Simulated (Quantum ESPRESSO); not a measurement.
# Ca (Fm-3m): pw.x, ph.x and EPW, part 3 of 5

Wanted: λ, Tc and ρ(T) of Ca (Fm-3m) from Quantum ESPRESSO and EPW.

Quantum ESPRESSO 7.5; DFT LDA, scalar-relativistic, plane waves, PseudoDojo 0.4.1 norm-conserving pseudopotentials.

So far. Step 3 (Ground state): The Fermi level lies at 5.588 eV and the pressure is -0.008 GPa. Step 4 (Phonons on the coarse mesh): The lowest mode off the zone centre lies at 53.1 cm⁻¹ and the highest of all solved modes at 179 cm⁻¹, so the solved wavevectors are stable. The acoustic modes at the centre lie within 6.5 cm⁻¹ of zero before the sum rule is imposed.

**7. Wannier functions and couplings**

Projections Ca s, p, d start 9 Wannier functions; states up to 2.5 eV over the Fermi level are frozen, and the projected functions are kept without the localisation step. Hamiltonian, force constants and couplings go to real space.

The input, epw1.in:

```
--
 &inputepw
    prefix='x',
    outdir='./tmp',
    dvscf_dir='./save',
    elph=.true.,
    etf_mem=1,
    nbndsub=9,
    bands_skipped='exclude_bands = 1-4',
    use_ws=.true.,
    vme='wannier',
    asr_typ='crystal',
    nk1=8,
    nk2=8,
    nk3=8,
    nq1=4,
    nq2=4,
    nq3=4,
    amass(1)=40.078,
    epwwrite=.true.,
    epwread=.false.,
    wannierize=.true.,
    num_iter=0,
    dis_win_max=34.66,
    dis_froz_max=8.088,
    proj(1)='Ca:s;p;d',
    wdata(1)='dis_num_iter = 600',
    wdata(2)='guiding_centres = .true.',
    wdata(3)='num_print_cycles = 50',
    wdata(4)='dis_mix_ratio = 0.7',
    band_plot=.true.,
    filkf='path.dat',
    filqf='path.dat',
    fsthick=100.0,
    efermi_read=.true.,
    fermi_energy=5.5885,
 /
```

Launch:

```
OMP_NUM_THREADS=1 mpirun -n 8 epw.x -nk 8 -in epw1.in > epw1.out
```

Log:

```text
[the first part of the log is left out]
     Number of WS vectors for phonons       93
     Number of WS vectors for electron-phonon       93
     Maximum number of cores for efficient parallelization       93
     Inside velocity step 1
     Velocity matrix elements calculated
     Writing Hamiltonian, Dynamical matrix and EP vertex in Wann rep to file
     ===================================================================
     Memory usage:  VmHWM =       231Mb
                   VmPeak =       701Mb
     ===================================================================
     Using q-mesh file: path.dat
     WARNING: q-point weigths do not add up to 1 [loadqmesh_serial]
     Size of q point mesh for interpolation:         33
     Using k-mesh file: path.dat
     WARNING: k-point weigths do not add up to 1 [loadkmesh_para]
     Size of k point mesh for interpolation:         33
     Fermi energy coarse grid =   5.552852 eV
     ===================================================================
     Fermi energy is read from the input file: Ef =   5.588500 eV
     ===================================================================
     Skipping    4 occupied bands:
     The Fermi level will be determined with   2.00000 electrons
              ibndmin =     1  ebndmin =     1.365 eV
              ibndmax =     9  ebndmax =    20.539 eV
     Number of ep-matrix elements per pool :         1215 ~=    9.49 Kb (@ 8 bytes/ DP)
     We only need to compute       33 q-points
     ===================================================================
     Memory usage:  VmHWM =       231Mb
                   VmPeak =       701Mb
     ===================================================================
```

The job ended after 15 min (8 MPI ranks of Arm Neoverse N1, shared host).

This step gave:

| Item | Value |
| --- | --- |
| r.m.s. error of the interpolated bands from 2 eV under to 1 eV over the Fermi level | 2 meV |
| largest error in that range | 5.8 meV |
| lowest interpolated frequency on the path | 0 cm⁻¹ |

The electronic bands at the labelled points (eV, zero at the Fermi level; # counts the bands kept):

| point | #1 | #2 | #3 | #4 | #5 |
| --- | --- | --- | --- | --- | --- |
| K | -0.07 | 0.32 | 0.92 | 3.39 | 4.20 |
| Γ | -4.22 | 2.33 | 2.33 | 2.33 | 3.53 |
| L | -1.10 | -0.03 | 2.21 | 2.21 | 4.31 |
| W | 0.10 | 0.69 | 0.69 | 2.68 | 4.52 |
| X | -0.62 | 0.41 | 1.19 | 4.30 | 4.51 |

The same for Wannier interpolation:

```csv
point,#1,#2,#3,#4,#5
K,-0.07,0.32,0.92,3.56,4.25
Γ,-4.22,2.33,2.33,2.33,3.67
L,-1.10,-0.03,2.21,2.21,4.61
W,0.10,0.69,0.69,2.82,4.66
X,-0.62,0.41,1.19,4.62,4.62
```

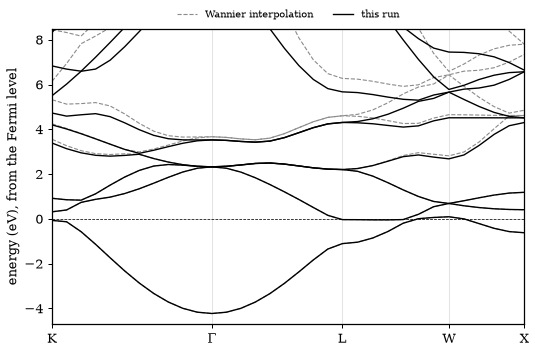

Electronic bands along the path; dashed: Wannier interpolation.

Phonon branches along the path, in cm⁻¹:

```csv
point,branch 1,branch 2,branch 3
K,118,142,168
Γ,0,0,0
L,81,81,165
W,114,159,159
X,134,134,179
```

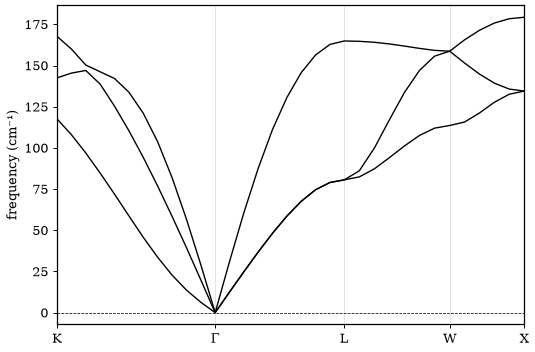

Phonon branches along the path.

Near the Fermi level the interpolated bands miss those of pw.x by 2 meV r.m.s. and 6 meV at most, each level matched to the nearest interpolated one; the r.m.s. value is under the 60 meV set for going on.

**8. Coupling and Tc: fine k 20×20×20, q 10×10×10, width 0.15 eV, window 0.61 eV**

The couplings are interpolated to a fine mesh near the Fermi level; their sum gives α²F and λ, and the linearised gap equation gives Tc.

The input, a2f-1.in:

```
--
 &inputepw
    prefix='x',
    outdir='./tmp',
    dvscf_dir='./save',
    elph=.true.,
    etf_mem=1,
    nbndsub=9,
    bands_skipped='exclude_bands = 1-4',
    use_ws=.true.,
    vme='wannier',
    asr_typ='crystal',
    nk1=8,
    nk2=8,
    nk3=8,
    nq1=4,
    nq2=4,
    nq3=4,
    amass(1)=40.078,
    epwwrite=.false.,
    epwread=.true.,
    wannierize=.false.,
    nkf1=20,
    nkf2=20,
    nkf3=20,
    nqf1=10,
    nqf2=10,
    nqf3=10,
    mp_mesh_k=.true.,
    ephwrite=.true.,
    eliashberg=.true.,
    liso=.true.,
    limag=.true.,
    tc_linear=.true.,
    tc_linear_solver='lapack',
    fsthick=0.61,
    degaussw=0.15,
    degaussq=0.5,
    nqstep=500,
    muc=0.13,
    wscut=0.3,
    nsiter=500,
    nstemp=7,
    temps=0.5 1.0 2.0 4.0 8.0 16.0 32.0,
 /
```

Launch:

```
OMP_NUM_THREADS=1 mpirun -n 8 epw.x -nk 8 -in a2f-1.in > a2f-1.out
```

Log:

```text
[the first part of the log is left out]
                  Fermi level (eV) =    0.558101889532802D+01
     DOS(states/spin/eV/Unit Cell) =    0.767199648999627D+00
            Electron smearing (eV) =    0.150000000000000D+00
                 Fermi window (eV) =    0.610000000000000D+00
     Finish writing .ephmat files
     ===================================================================
     Memory usage:  VmHWM =        47Mb
                   VmPeak =       523Mb
     ===================================================================
     Finish writing dos file x.dos
     Finish writing phdos files x.phdos and x.phdos_proj
     ===================================================================
     Solve isotropic Eliashberg equations
     ===================================================================
     Finish reading freq file
                  Fermi level (eV) =     5.5810188953E+00
     DOS(states/spin/eV/Unit Cell) =     7.6719964900E-01
            Electron smearing (eV) =     1.5000000000E-01
                 Fermi window (eV) =     6.1000000000E-01
     Nr irreducible k-points within the Fermi shell =       130 out of       256
           2 bands within the Fermi window
     Finish reading egnv file
     Max nr of q-points =       540
     Finish reading ikmap files
     Start reading .ephmat files
     Finish reading .ephmat files
     a2f file is not found to estimate initial gap: calculating a2f files
     Finish reading a2f file
     Electron-phonon coupling strength =    0.1181142
     Estimated Tc using McMillan expression = ******** K for muc =   0.1300
     Estimated Tc using Allen-Dynes modified McMillan expression = ******** K
     Estimated Tc using SISSO machine learning model = ******** K
     Estimated w_log =  10.7307 meV
     Estimated BCS superconducting gap using McMillan Tc = ******** meV
     Start: Solving (isotropic) linearized Eliashberg equation with solver = lapack
     For the first Temp.    0.50  K
       Total number of frequency points nsiw(     1) =   1108
       Cutoff frequency wscut =     0.3001
     Superconducting transition temp. Tc is the one which has Max. eigenvalue close to 1
      -----------------------------------------------------------------
             Temp.       Max.         nsiw     wscut    Nr. of iters
             (K)       eigenvalue    (itemp)   (eV)      to Converge
      -----------------------------------------------------------------
             0.50      0.1804768     1108      0.3001        1
             1.00      0.1548407      554      0.3002        1
             2.00      0.1278217      277      0.3005        1
             4.00      0.0994670      139      0.3021        1
             8.00      0.0699119       69      0.3010        1
            16.00      0.0415696       35      0.3075        1
            32.00      0.0176093       17      0.3032        1
      -----------------------------------------------------------------
     Finish: Solving (isotropic) linearized Eliashberg equation
```

Wall time 2.2 min (8 MPI ranks).

**9. Resistivity: fine k 24×24×24, q 12×12×12, adaptive width, window 0.32 eV**

The Boltzmann equation is solved by iteration on a fine mesh; only states within the window around the Fermi level enter.

The input, bte-1.in:

```
--
 &inputepw
    prefix='x',
    outdir='./tmp',
    dvscf_dir='./save',
    elph=.true.,
    etf_mem=1,
    nbndsub=9,
    bands_skipped='exclude_bands = 1-4',
    use_ws=.true.,
    vme='wannier',
    asr_typ='crystal',
    nk1=8,
    nk2=8,
    nk3=8,
    nq1=4,
    nq2=4,
    nq3=4,
    amass(1)=40.078,
    epwwrite=.false.,
    epwread=.true.,
    wannierize=.false.,
    nkf1=24,
    nkf2=24,
    nkf3=24,
    nqf1=12,
    nqf2=12,
    nqf3=12,
    mp_mesh_k=.true.,
    scattering=.true.,
    iterative_bte=.true.,
    epmatkqread=.false.,
    assume_metal=.true.,
    int_mob=.false.,
    carrier=.false.,
    ngaussw=-99,
    mob_maxiter=200,
    broyden_beta=0.7,
    fsthick=0.32,
    degaussw=0.0,
    nstemp=6,
    temps=150 200 273 300 400 500,
    restart=.false.,
    selecqread=.false.,
 /
```

Launch:

```
OMP_NUM_THREADS=1 mpirun -n 8 epw.x -nk 8 -in bte-1.in > bte-1.out
```

Log:

```text
[the first part of the log is left out]
     =============================================================================================
     Start solving iterative Boltzmann Transport Equation
     =============================================================================================
     Iteration number:         1
     =============================================================================================
       Temp     Fermi        DOS        Population SR                 Conductivity
        [K]      [eV]    [states/Ry] [carriers per cell]               [Ohm.cm]^-1
     =============================================================================================
      150.000   5.5772   0.94175E+00   0.17602E-14    0.777483E+05    0.178104E-12   -0.238441E-12
                                      -0.64393E-14   -0.180228E-12    0.777483E+05    0.199628E-12
                                      -0.48931E-14    0.299154E-12    0.999958E-13    0.777483E+05
      200.000   5.5781   0.11543E+01  -0.19476E-16    0.632715E+05   -0.113322E-13   -0.292897E-13
                                       0.66613E-14   -0.808758E-13    0.632715E+05    0.677598E-12
                                       0.12425E-13   -0.392451E-13    0.518154E-12    0.632715E+05
      273.000   5.5790   0.21385E+01   0.87071E-15    0.513569E+05   -0.124667E-14   -0.194029E-13
                                      -0.31086E-14    0.586326E-13    0.513569E+05   -0.477613E-12
                                      -0.35614E-14    0.508078E-15   -0.318325E-12    0.513569E+05
      300.000   5.5791   0.24957E+01  -0.16103E-16    0.484467E+05   -0.708484E-13    0.502437E-13
                                      -0.25535E-14   -0.806570E-13    0.484467E+05   -0.396158E-13
                                      -0.62253E-14   -0.948915E-14   -0.396158E-13    0.484467E+05
      400.000   5.5794   0.31276E+01  -0.11390E-16    0.414743E+05   -0.708548E-15   -0.195841E-13
                                      -0.35527E-14   -0.206265E-13    0.414743E+05   -0.278543E-12
                                       0.88248E-15    0.401487E-13   -0.218810E-12    0.414743E+05
      500.000   5.5792   0.26406E+01  -0.81136E-17    0.376290E+05   -0.204927E-13    0.101874E-13
                                       0.23870E-14   -0.303761E-13    0.376290E+05    0.599934E-13
                                       0.17168E-14    0.231908E-15   -0.198771E-12    0.376290E+05
                                                      0.777483E+05    Max error
     [...]
     Iteration number:        22
     =============================================================================================
       Temp     Fermi        DOS        Population SR                 Conductivity
        [K]      [eV]    [states/Ry] [carriers per cell]               [Ohm.cm]^-1
     =============================================================================================
      150.000   5.5772   0.94175E+00  -0.16160E-16    0.798991E+05   -0.807385E-13   -0.946465E-14
                                      -0.41078E-14    0.118435E-12    0.798991E+05    0.817023E-12
                                       0.31005E-14    0.801346E-13    0.163337E-11    0.798991E+05
      200.000   5.5781   0.11543E+01  -0.19452E-16    0.651109E+05   -0.212860E-13    0.603098E-13
                                       0.85487E-14   -0.310979E-13    0.651109E+05   -0.696569E-12
                                       0.26548E-14   -0.148755E-12   -0.796280E-12    0.651109E+05
      273.000   5.5790   0.21385E+01  -0.17442E-16    0.528563E+05   -0.609775E-13    0.204190E-13
                                       0.44409E-15   -0.508768E-13    0.528563E+05    0.837131E-12
                                      -0.87211E-17    0.100063E-12   -0.787725E-13    0.528563E+05
      300.000   5.5791   0.24957E+01  -0.16075E-16    0.498540E+05    0.386636E-13    0.104218E-13
                                       0.35527E-14    0.128409E-12    0.498540E+05   -0.377481E-12
                                      -0.80377E-17   -0.393556E-13    0.239914E-12    0.498540E+05
      400.000   5.5794   0.31276E+01  -0.11369E-16    0.426488E+05   -0.504846E-13   -0.962861E-14
                                       0.44409E-15   -0.704034E-13    0.426488E+05   -0.557141E-12
                                       0.13266E-14   -0.195841E-13   -0.991896E-13    0.426488E+05
      500.000   5.5792   0.26406E+01  -0.80997E-17    0.386658E+05   -0.105363E-13    0.300984E-13
                                       0.16098E-14   -0.204203E-13    0.386658E+05    0.159392E-12
                                      -0.40501E-17   -0.972344E-14    0.995815E-13    0.386658E+05
                                                      0.430955E-06    Max error
```

Run time: 2.3 min. Hardware: 8 MPI ranks; 18 min of CPU time.

This step gave:

| Quantity | Value |
| --- | --- |
| iterations | 22 |
| resistivity at 300 K | 20.06 μΩ cm |

Resistivity, by row:

```csv
T (K),rho_xx (μΩ cm),rho_yy,rho_zz,"relaxation-time approximation, mean of the axes (μΩ cm)"
150,12.52,12.52,12.52,11.48
200,15.36,15.36,15.36,14.14
273,18.92,18.92,18.92,17.57
300,20.06,20.06,20.06,18.7
400,23.45,23.45,23.45,22.14
500,25.86,25.86,25.86,24.72
```

ρ(300 K) = 20.1 μΩ cm; the relaxation-time start gave 18.7. One mesh does not show convergence. The largest adaptive width printed is 0.20 eV, against a window of 0.32 eV outside which no state is counted.

**10. Coupling and Tc, input with a fault, fine q mesh 14×14×14, fine mesh 14×14×14**

Another input is tried.

The input, bad.in:

```
--
 &inputepw
    prefix='x',
    outdir='./tmp',
    dvscf_dir='./save',
    elph=.true.,
    etf_mem=1,
    nbndsub=9,
    bands_skipped='exclude_bands = 1-4',
    use_ws=.true.,
    vme='wannier',
    asr_typ='crystal',
    nk1=8,
    nk2=8,
    nk3=8,
    nq1=4,
    nq2=4,
    nq3=4,
    amass(1)=40.078,
    epwwrite=.false.,
    epwread=.true.,
    wannierize=.false.,
    nkf1=14,
    nkf2=14,
    nkf3=14,
    nqf1=14,
    nqf2=14,
    nqf3=14,
    mp_mesh_k=.true.,
    ephwrite=.true.,
    eliashberg=.true.,
    liso=.true.,
    limag=.true.,
    tc_linear=.true.,
    tc_linear_solver='lapack',
    fsthick=0.4,
    degaussw=0.6,
    degaussq=0.5,
    nqstep=500,
    muc=0.13,
    wscut=0.3,
    nsiter=500,
    nstemp=7,
    temps=0.5 1.0 2.0 4.0 8.0 16.0 32.0,
 /
```

Launch:

```
OMP_NUM_THREADS=1 mpirun -n 8 epw.x -nk 8 -in bad.in > bad.out
```

Log:

```text
[banner, memory and clock lines left out]
``:oss/
                           `.+s+.     .+ys--yh+     `./ss+.
                          -sh//yy+`   +yy   +yy    -+h+-oyy
                          -yh- .oyy/.-sh.   .syo-.:sy-  /yh
                 `.-.`    `yh+   -oyyyo.     `/syys:    oys      `.`
               `/+ssys+-` `sh+      `                   oys`   .:osyo`
               -yh- ./syyooyo`                          .sys+/oyo--yh/
               `yy+    .-:-.                             `-/+/:`  -sh-
                /yh.                                              oys
          ``..---hho---------`   .---------..`      `.-----.`    -hd+---.
       `./osmNMMMMMMMMMMMMMMMs. +NNMMMMMMMMNNmh+.   yNMMMMMNm-  oNMMMMMNmo++:`
       +sy--/sdMMMhyyyyyyyNMMh- .oyNMMmyyyyyhNMMm+` -yMMMdyyo:` .oyyNMMNhs+syy`
       -yy/   /MMM+.`-+/``mMMy-   `mMMh:`````.dMMN:` `MMMy-`-dhhy```mMMy:``+hs
        -yy+` /MMMo:-mMM+`-oo/.    mMMh:     `dMMN/`  dMMm:`dMMMMy..MMMo-.+yo`
         .sys`/MMMMNNMMMs-         mMMmyooooymMMNo:   oMMM/sMMMMMM++MMN//oh:
          `sh+/MMMhyyMMMs- `-`     mMMMMMMMMMNmy+-`   -MMMhMMMsmMMmdMMd/yy+
    `-/+++oyy-/MMM+.`/hh/.`mNm:`   mMMd+/////:-.`      NMMMMMd/:NMMMMMy:/yyo/:.`
   +os+//:-..-oMMMo:--:::-/MMMo. .-mMMd+---`           hMMMMN+. oMMMMMo. `-+osyso:`
   syo     `mNMMMMMNNNNNNNNMMMo.oNNMMMMMNNNN:`         +MMMMs:`  dMMMN/`     ``:syo
   /yh`     :syyyyyyyyyyyyyyyy+.`+syyyyyyyyo:`         .oyys:`   .oyys:`        +yh
   -yh-        ````````````````    `````````              ``        ``          oys
   -+h/------------------------::::::::://////++++++++++++++++++++++///////::::/yd:
   shdddddddddddddddddddddddddddddhhhhhhhhyyyyyssssssssssssssssyyyyyyyhhhhhhhddddh`
 Lee, H., Poncé, S., Bushick, K., Hajinazar, S., Lafuente-Bartolome, J.,Leveillee, J.,
    Lian, C., Lihm, J., Macheda, F., Mori, H., Paudyal, H., Sio, W., Tiwari, S.,
 Zacharias, M., Zhang, X., Bonini, N., Kioupakis, E., Margine, E.R., and Giustino F.,
                                                     npj Comput Mater 9, 156 (2023)
     Program EPW v.6.0
 %%%%%%%%%%%%%%%%%%%%%%%%%%%%%%%%%%%%%%%%%%%%%%%%%%%%%%%%%%%%%%%%%%%%%%%%%%%%%%
     Error in routine readin (1):
      degaussw too close to fsthick
 %%%%%%%%%%%%%%%%%%%%%%%%%%%%%%%%%%%%%%%%%%%%%%%%%%%%%%%%%%%%%%%%%%%%%%%%%%%%%%
     stopping ...
MPI_ABORT was invoked on rank 0 in communicator MPI_COMM_WORLD
  Proc: [[1563,1],0]
  Errorcode: 1
You may or may not see output from other processes, depending on
exactly when Open MPI kills them.
prterun has exited due to process rank 0 with PID 0 on node (host) calling
"abort". This may have caused other processes in the application to be
terminated by signals sent by prterun (as reported here).
```

Wall time 0.54 s (8 MPI ranks).

The program refused the input before any cycle.

The program's message: “Error in routine readin (1): degaussw too close to fsthick”

The fault put into the input: a delta width larger than the window.

(Part 3 of 5 ends here.)

[The logs of pw.x and epw.x are selected lines.]

[Logs are printed without paths, hosts, clocks, repeated set-up lines and the standing remarks that a program may print on its own settings, such as how far it seeks lower states.]

[Hosts, paths, dates, database ids (printed as entryN), source tags and the programs' standing remarks are cut or masked in the printed files.]
